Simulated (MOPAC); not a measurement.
**C2H2Cl2F2 (1,1-dichloro-2,2-difluoroethane) at PM7-HH**

What is the vertical ionisation energy of C2H2Cl2F2 (1,1-dichloro-2,2-difluoroethane) at PM7-HH? 

Program for the calculation: MOPAC 23.2.5.

6 further runs of the same task are left out: 6 set aside as unsound or not needed.

## (1) Starting point

C2H2Cl2F2 has 8 atoms, charge 0, and is taken as a singlet. As SMILES, `FC(F)C(Cl)Cl`. The shape was relaxed beforehand at PM7-HH. This is one conformer, not always the lowest.

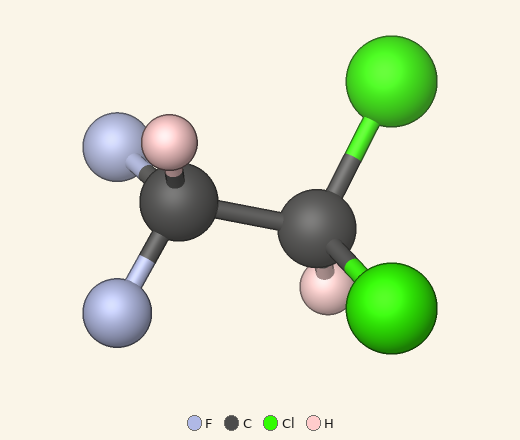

The structure, seen from a chosen angle (fluorine light blue, carbon dark grey, chlorine green, hydrogen pink).

## (2) Vibrational wavenumbers at PM7-HH

Input file run.mop:

```
FORCE THERMO(200,600,200) PM7-HH AUX(PRECISION=9) THREADS=1
1,1-dichloro-2,2-difluoroethane, PM7-HH

F      0.436657 1    -1.141676 1     1.295435 1
C      0.675472 1    -0.281705 1     0.290581 1
F      1.286880 1    -1.058845 1    -0.619667 1
C     -0.666320 1     0.201746 1    -0.284289 1
Cl    -0.315230 1     1.243291 1    -1.655038 1
Cl    -1.481058 1     1.126747 1     0.967730 1
H      1.363468 1     0.552700 1     0.632151 1
H     -1.351560 1    -0.603916 1    -0.624669 1
```

Started as:

```console
$ mopac run.mop
```

run.out:

```text
MOPAC v23.2.5
PM7-HH CALCULATION RESULTS

 *  PM7        - The PM7 Hamiltonian to be used
 *  FORCE      - FORCE CALCULATION SPECIFIED
 *  THREADS=1  - MULTI-THREADING NOT USED
 *  AUX        - OUTPUT AUXILIARY INFORMATION
 *  THERMO     - THERMODYNAMIC QUANTITIES TO BE CALCULATED
FORCE THERMO(200,600,200) PM7-HH AUX(PRECISION=9) THREADS=1
 1,1-dichloro-2,2-difluoroethane, PM7-HH

   ATOM   CHEMICAL          X               Y               Z
  NUMBER   SYMBOL      (ANGSTROMS)     (ANGSTROMS)     (ANGSTROMS)

     1       F          0.43665700  *  -1.14167600  *   1.29543500  *
     2       C          0.67547200  *  -0.28170500  *   0.29058100  *
     3       F          1.28688000  *  -1.05884500  *  -0.61966700  *
[... 4 lines of this table left out ...]
     8       H         -1.35156000  *  -0.60391600  *  -0.62466900  *

          CARTESIAN COORDINATES

    NO.       ATOM           X           Y           Z

     1         F          0.4367     -1.1417      1.2954
     2         C          0.6755     -0.2817      0.2906
     3         F          1.2869     -1.0588     -0.6197
[... 4 lines of this table left out ...]
     8         H         -1.3516     -0.6039     -0.6247

           Empirical Formula: C2 H2 F2 Cl2  =     8 atoms

      MOLECULAR POINT GROUP   :   Cs

      RHF CALCULATION, NO. OF DOUBLY OCCUPIED LEVELS = 19

          HEAT OF FORMATION =    -119.516237 KCALS/MOLE

          CARTESIAN COORDINATE DERIVATIVES

   NUMBER  ATOM         X            Y            Z

     1       F      0.001491    -0.001840    -0.004207
     2       C      0.002556     0.002017    -0.001670
     3       F     -0.005357    -0.000482     0.005110
[... 4 lines of this table left out ...]
     8       H      0.002591    -0.002641    -0.001549

 DIPOLE           X         Y         Z       TOTAL
 POINT-CHG.     0.405    -0.504    -0.185     0.672
 HYBRID        -0.246     0.307     0.120     0.411
 SUM            0.159    -0.197    -0.065     0.262

          GRADIENT NORM =   0.01327

          MOLECULAR WEIGHT =  134.94

          ROTATIONAL CONSTANTS IN CM(-1)

          A =    0.08578521   B =    0.06950726   C =    0.03993666

           PRINCIPAL MOMENTS OF INERTIA IN UNITS OF 10**(-40)*GRAM-CM**2

          A =      326.3121   B =      402.7314   C =      700.9287

          ORIENTATION OF MOLECULE IN FORCE CALCULATION

    NO.       ATOM         X         Y         Z

     1          F      -1.8397    0.6188   -0.8209
     2          C      -0.4957    0.6188   -0.8209
     3          F      -0.2038    1.9308   -0.8209
[... 4 lines of this table left out ...]
     8          H      -0.3778    0.4738    1.4186

    FIRST DERIVATIVES WILL BE USED IN THE CALCULATION OF SECOND DERIVATIVES

          ESTIMATED TIME TO COMPLETE CALCULATION =        0.38 SECONDS

    FOR POINT-GROUP Cs   THERE ARE   2 UNIQUE SYMMETRY FUNCTIONS.

 STEP:   1 TIME =     0.01 SECS, INTEGRAL =      0.01 TIME LEFT: 172799.98
 STEP:   2 TIME =     0.02 SECS, INTEGRAL =      0.02 TIME LEFT: 172799.97
 STEP:   3 TIME =     0.02 SECS, INTEGRAL =      0.05 TIME LEFT: 172799.95
 STEP:   4 TIME =     0.01 SECS, INTEGRAL =      0.05 TIME LEFT: 172799.94
 STEP:   5 TIME =     0.02 SECS, INTEGRAL =      0.07 TIME LEFT: 172799.92
 STEP:   6 TIME =     0.02 SECS, INTEGRAL =      0.09 TIME LEFT: 172799.91
 STEP:   7                       INTEGRAL =      0.09 TIME LEFT: 172799.91
 STEP:   8                       INTEGRAL =      0.09 TIME LEFT: 172799.91
 STEP:   9                       INTEGRAL =      0.09 TIME LEFT: 172799.91
 STEP:  10 TIME =     0.02 SECS, INTEGRAL =      0.10 TIME LEFT: 172799.89
 STEP:  11 TIME =     0.02 SECS, INTEGRAL =      0.12 TIME LEFT: 172799.88
 STEP:  12 TIME =     0.02 SECS, INTEGRAL =      0.13 TIME LEFT: 172799.86
 STEP:  13 TIME =     0.02 SECS, INTEGRAL =      0.15 TIME LEFT: 172799.84
 STEP:  14 TIME =     0.02 SECS, INTEGRAL =      0.16 TIME LEFT: 172799.83
 STEP:  15 TIME =     0.02 SECS, INTEGRAL =      0.18 TIME LEFT: 172799.81
 STEP:  16                       INTEGRAL =      0.18 TIME LEFT: 172799.81
 STEP:  17                       INTEGRAL =      0.18 TIME LEFT: 172799.81
 STEP:  18                       INTEGRAL =      0.18 TIME LEFT: 172799.81
 STEP:  19 TIME =     0.02 SECS, INTEGRAL =      0.20 TIME LEFT: 172799.80
 STEP:  20 TIME =     0.01 SECS, INTEGRAL =      0.20 TIME LEFT: 172799.79
 STEP:  21 TIME =     0.01 SECS, INTEGRAL =      0.21 TIME LEFT: 172799.78
 STEP:  22 TIME =     0.02 SECS, INTEGRAL =      0.23 TIME LEFT: 172799.77
 STEP:  23 TIME =     0.02 SECS, INTEGRAL =      0.24 TIME LEFT: 172799.75
 STEP:  24 TIME =     0.01 SECS, INTEGRAL =      0.25 TIME LEFT: 172799.74

(To convert to Hartree/Bohr^2, multiply by (10^(-21) x N x a0^2)/(4.184 x 627.51) =  0.0642)

           FORCE MATRIX IN MILLIDYNES/ANGSTROM

                  F  1       C  2       F  3       C  4      Cl  5      Cl  6
 ------------------------------------------------------------------------------
     F    1   9.151417
     C    2   7.329292  15.570231
     F    3   1.187446   7.330210   9.151417
     C    4   0.984859   2.684702   0.984884   9.226009
    Cl    5   0.076832   0.616324   0.051073   2.376924   3.833026
    Cl    6   0.051286   0.616277   0.076814   2.376735   0.744507   3.833026
     H    7   0.785560   2.999504   0.786280   0.588122   0.027419   0.027673
     H    8   0.032048   0.612186   0.032097   3.248769   0.610007   0.609797

                  H  7       H  8
 ------------------------------
     H    7   4.010568
     H    8   0.042513   4.041379

          HEAT OF FORMATION =    -119.516237 KCALS/MOLE

          ZERO POINT ENERGY      25.207 KCAL/MOL

[... 32 lines left out ...]
           MASS-WEIGHTED COORDINATE ANALYSIS (NORMAL COORDINATES)
[... 35 lines left out ...]
 TRANSITION DIPOLE   0.3408         C 2 -- H 7         +20.4% (452.9%)      0.0%
[... 7 lines left out ...]
 TRANSITION DIPOLE   0.3390         F 1 -- F 3         +13.4% ( 99.1%)      0.0%
[... 7 lines left out ...]
 TRANSITION DIPOLE   0.3431         F 1 -- F 3         +15.5% (112.1%)    100.0%
[... 7 lines left out ...]
 TRANSITION DIPOLE   0.5943         C 4 -- Cl6         +19.9% (144.9%)      8.4%
[... 7 lines left out ...]
 TRANSITION DIPOLE   0.5448         C 2 -- C 4         +19.3% (121.5%)      0.0%
[... 7 lines left out ...]
 TRANSITION DIPOLE   0.7748         C 4 -- Cl5         +14.1% (102.7%)     22.0%
[... 6 lines left out ...]
 VIBRATION          7    4A'         ATOM PAIR     ENERGY CONTRIBUTION    RADIAL
 FREQUENCY           525.87         F 1 -- F 3         +23.4% (113.5%)    100.0%
 TRANSITION DIPOLE   0.9573         C 2 -- C 4         +19.0% (102.3%)      3.2%
 TRAVEL (Ang.)       0.1675         F 1 -- C 2         +17.8% ( 99.1%)      3.0%
 REDUCED MASS        4.5730         C 2 -- F 3         +17.8% ( 99.1%)      3.0%
 EFFECTIVE MASS     21.3493         C 2 -- H 7         +16.5% ( 95.3%)     65.8%
 FORCE CONSTANT      0.7451

 VIBRATION          8    5A'         ATOM PAIR     ENERGY CONTRIBUTION    RADIAL
 FREQUENCY           792.93         C 2 -- C 4         +24.8% ( 95.1%)      0.0%
 TRANSITION DIPOLE   1.0893         C 4 -- Cl5         +22.6% ( 90.9%)     52.9%
 TRAVEL (Ang.)       0.1315         C 4 -- Cl6         +22.6% ( 90.9%)     52.8%
 REDUCED MASS        4.9172         C 4 -- H 8         +15.0% ( 74.0%)     72.9%
 EFFECTIVE MASS     15.8896
 FORCE CONSTANT      1.8216

 VIBRATION          9    4A"         ATOM PAIR     ENERGY CONTRIBUTION    RADIAL
 FREQUENCY           822.73         C 4 -- Cl5         +26.6% ( 91.3%)     79.6%
 TRANSITION DIPOLE   2.5892         C 4 -- Cl6         +26.6% ( 91.3%)     79.7%
 TRAVEL (Ang.)       0.1027         C 2 -- C 4         +23.0% ( 84.9%)      0.0%
 REDUCED MASS        7.7725         C 4 -- H 8         +21.6% ( 82.2%)      0.0%
 EFFECTIVE MASS     14.6661
 FORCE CONSTANT      3.0998

 VIBRATION         10    6A'         ATOM PAIR     ENERGY CONTRIBUTION    RADIAL
 FREQUENCY          1055.00         C 2 -- C 4         +32.2% ( 99.3%)     95.2%
 TRANSITION DIPOLE   0.5950         C 4 -- Cl6         +13.6% ( 64.5%)     10.4%
 TRAVEL (Ang.)       0.1115         C 4 -- Cl5         +13.6% ( 64.5%)     10.5%
 REDUCED MASS        5.1424         C 4 -- H 8         +11.6% ( 59.7%)     19.5%
 EFFECTIVE MASS     12.0974         C 2 -- F 3         +10.2% ( 55.9%)      1.4%
 FORCE CONSTANT      3.3723         F 1 -- C 2         +10.2% ( 55.9%)      1.4%

 VIBRATION         11    5A"         ATOM PAIR     ENERGY CONTRIBUTION    RADIAL
 FREQUENCY          1154.85         C 4 -- H 8         +92.0% ( 98.3%)      0.0%
 TRANSITION DIPOLE   0.2361         C 2 -- C 4          +2.3% ( 15.5%)      0.0%
 TRAVEL (Ang.)       0.2551         C 4 -- Cl5          +2.1% ( 14.7%)     36.9%
 REDUCED MASS        0.8974         C 4 -- Cl6          +2.1% ( 14.7%)     37.0%
 EFFECTIVE MASS      1.5229
 FORCE CONSTANT      0.7052

 VIBRATION         12    7A'         ATOM PAIR     ENERGY CONTRIBUTION    RADIAL
 FREQUENCY          1192.19         C 4 -- H 8         +76.0% ( 96.0%)      0.1%
 TRANSITION DIPOLE   0.1024         C 2 -- C 4          +4.7% ( 23.9%)     11.6%
 TRAVEL (Ang.)       0.2600         C 4 -- Cl6          +4.3% ( 22.9%)     18.8%
 REDUCED MASS        0.8368         C 4 -- Cl5          +4.3% ( 22.9%)     18.9%
 EFFECTIVE MASS      2.4382
 FORCE CONSTANT      0.7008

 VIBRATION         13    6A"         ATOM PAIR     ENERGY CONTRIBUTION    RADIAL
 FREQUENCY          1212.09         C 2 -- H 7         +84.0% ( 89.3%)      0.0%
 TRANSITION DIPOLE   0.2499         F 1 -- F 3          +5.7% ( 23.2%)      0.0%
 TRAVEL (Ang.)       0.2489         C 2 -- F 3          +4.3% ( 20.1%)     91.7%
 REDUCED MASS        0.8978         F 1 -- C 2          +4.3% ( 20.1%)     91.7%
 EFFECTIVE MASS      2.6849
 FORCE CONSTANT      0.7771

 VIBRATION         14    8A'         ATOM PAIR     ENERGY CONTRIBUTION    RADIAL
 FREQUENCY          1232.96         C 2 -- H 7         +75.3% ( 90.5%)      3.7%
 TRANSITION DIPOLE   0.1565         C 2 -- F 3          +7.2% ( 27.9%)     41.6%
 TRAVEL (Ang.)       0.2576         F 1 -- C 2          +7.2% ( 27.9%)     41.5%
 REDUCED MASS        0.8244         F 1 -- F 3          +5.0% ( 23.2%)    100.0%
 EFFECTIVE MASS      3.1539
 FORCE CONSTANT      0.7384

 VIBRATION         15    9A'         ATOM PAIR     ENERGY CONTRIBUTION    RADIAL
 FREQUENCY          1384.03         C 2 -- F 3         +27.3% ( 81.4%)     65.8%
 TRANSITION DIPOLE   1.5441         F 1 -- C 2         +27.3% ( 81.4%)     65.8%
 TRAVEL (Ang.)       0.0957         C 2 -- H 7         +19.8% ( 69.3%)      8.8%
 REDUCED MASS        5.3182         C 2 -- C 4         +18.4% ( 66.8%)     39.2%
 EFFECTIVE MASS     13.1731
 FORCE CONSTANT      6.0022

 VIBRATION         16    7A"         ATOM PAIR     ENERGY CONTRIBUTION    RADIAL
 FREQUENCY          1439.87         C 2 -- F 3         +27.7% ( 84.7%)     77.9%
 TRANSITION DIPOLE   1.7601         F 1 -- C 2         +27.7% ( 84.7%)     78.0%
 TRAVEL (Ang.)       0.0855         C 2 -- H 7         +21.9% ( 75.4%)      0.0%
 REDUCED MASS        6.4101         C 2 -- C 4         +19.0% ( 70.2%)      0.0%
 EFFECTIVE MASS     13.1190
 FORCE CONSTANT      7.8300

 VIBRATION         17   10A'         ATOM PAIR     ENERGY CONTRIBUTION    RADIAL
 FREQUENCY          2607.81         C 2 -- H 7         +90.9% ( 96.6%)    100.0%
 TRANSITION DIPOLE   0.4167         C 4 -- H 8          +6.6% ( 26.0%)     99.7%
 TRAVEL (Ang.)       0.1776         C 2 -- C 4          +0.9% (  9.6%)     11.5%
 REDUCED MASS        0.8195         F 1 -- C 2          +0.8% (  8.9%)     11.2%
 EFFECTIVE MASS      1.3265
 FORCE CONSTANT      3.2837

 VIBRATION         18   11A'         ATOM PAIR     ENERGY CONTRIBUTION    RADIAL
 FREQUENCY          2639.53         C 4 -- H 8         +91.5% ( 96.5%)     99.9%
 TRANSITION DIPOLE   1.0605         C 2 -- H 7          +6.4% ( 25.5%)     99.5%
 TRAVEL (Ang.)       0.1769         C 4 -- Cl6          +0.7% (  8.2%)      7.4%
 REDUCED MASS        0.8166         C 4 -- Cl5          +0.7% (  8.2%)      7.4%
 EFFECTIVE MASS      1.3573
 FORCE CONSTANT      3.3522

      SYMMETRY NUMBER FOR POINT-GROUP Cs  =  1

          SYSTEM IS A GROUND STATE

 1,1-dichloro-2,2-difluoroethane, PM7-HH

          MOLECULE IS NOT LINEAR

          THERE ARE 18 GENUINE VIBRATIONS IN THIS SYSTEM
          THIS THERMODYNAMICS CALCULATION IS LIMITED TO
          MOLECULES WHICH HAVE NO INTERNAL ROTATIONS

                    CALCULATED THERMODYNAMIC PROPERTIES
                                          *
   TEMP. (K)   PARTITION FUNCTION   H.O.F.    ENTHALPY  HEAT CAPACITY ENTROPY
                                   KCAL/MOL   CAL/MOLE    CAL/K/MOL  CAL/K/MOL

 298.00  VIB.     0.2211D+02                  2152.7627    14.0518    13.3766
         ROT.     0.3424D+06                   888.2803     2.9808    28.3051
         INT.     0.7571D+07                  3041.0430    17.0327    41.6817
[... 19 lines of this table left out ...]
         TOT.                     -111.311   12726.3887    31.3961   100.9183

   *: NOTE: HEATS OF FORMATION ARE RELATIVE TO THE
            ELEMENTS IN THEIR STANDARD STATE AT 298K
              (=  Standard Enthalpy of Formation).

            Hvib:  Zero-point energy is not included.
                   frequencies of less than zero cm-1 are not included.
            Hrot = (3/2)RT
            Htra = (3/2)RT + pV = (5/2)RT

            Heat capacity is Cp, not Cv

           FORCE CONSTANT IN CARTESIAN COORDINATES (Millidynes/A)

    ATOM   CHEMICAL       X               Y               Z
   NUMBER   SYMBOL  FORCE CONSTANT  FORCE CONSTANT  FORCE CONSTANT

      1       F        9.078320        0.867644        0.794912
      2       C       10.079623        9.921290        6.488594
      3       F        1.270696        8.675096        0.795085
[... 4 lines of this table left out ...]
      8       H        1.110530        1.311941        2.999170

 *                    *
 * JOB ENDED NORMALLY *
 *                    *

 TOTAL JOB TIME:             0.29 SECONDS

 == MOPAC DONE ==
```

It took 0.3 s on 1 thread of Arm Neoverse N1, shared host.

(Part 1 of 2 ends here.)
